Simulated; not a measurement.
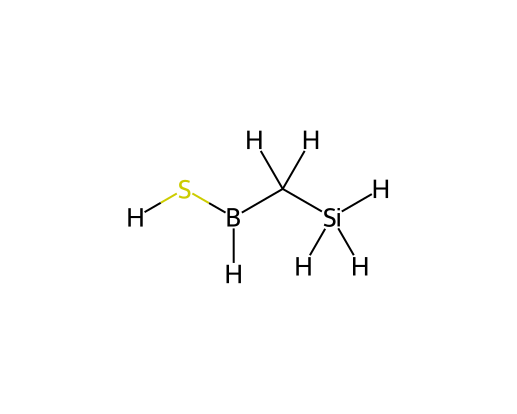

The picture comes from a calculation with the program.

A structural formula.

Give its SMILES.

Answer. [SiH3]CBS

Give the formula, hydrogens included.

Answer. CH7BSSi.

An optimisation with PBE0-D4/def2-TZVP gave a structure of which point group?

Answer. C1. Other conformers may differ.

Timing: the PBE0-D4/def2-TZVP relaxation behind this (11 atoms in its input) took 56 s of wall time on 2 threads of Arm Neoverse V1. The host was shared, and the program was a development build.
